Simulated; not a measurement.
# Simulated scanning tunnelling microscopy of Mo(321)

Constant-current images of Mo(321), simulated with PBE, 22 × 10 k-points in the plane, at a sample bias of −0.3 V and +0.3 V. Heights count from the topmost atom.

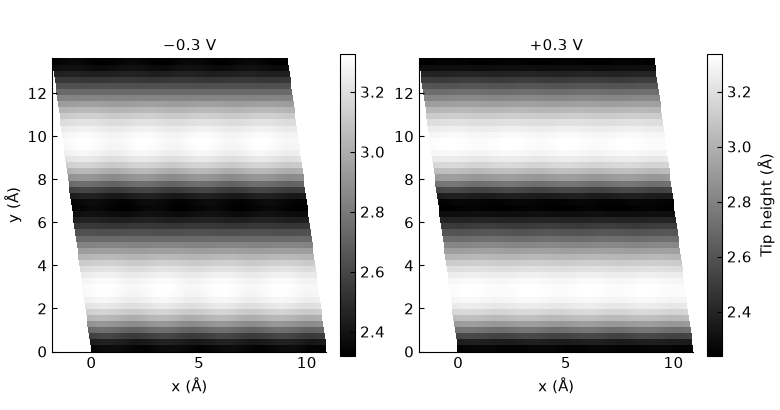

At −0.3 V, where electrons tunnel out of filled states of the sample, the tip stands highest along rows of Mo atoms, the edges of this face's steps, and its height varies by 1.01 Å. At +0.3 V, where electrons tunnel into empty states of the sample, the tip stands highest along rows of Mo atoms, the edges of this face's steps, and its height varies by 1.09 Å. Both polarities show the maximum at the same kind of site. The images rest on the density of states at the tip's centre (Tersoff–Hamann), without a real tip's shape or forces.

Measured cost: 5.8 min on 4 threads of Arm Neoverse V2, shared host (SCF and DOS, PBE, Mo, 11 atoms, k-mesh 22×10×1, cutoff 420 eV).
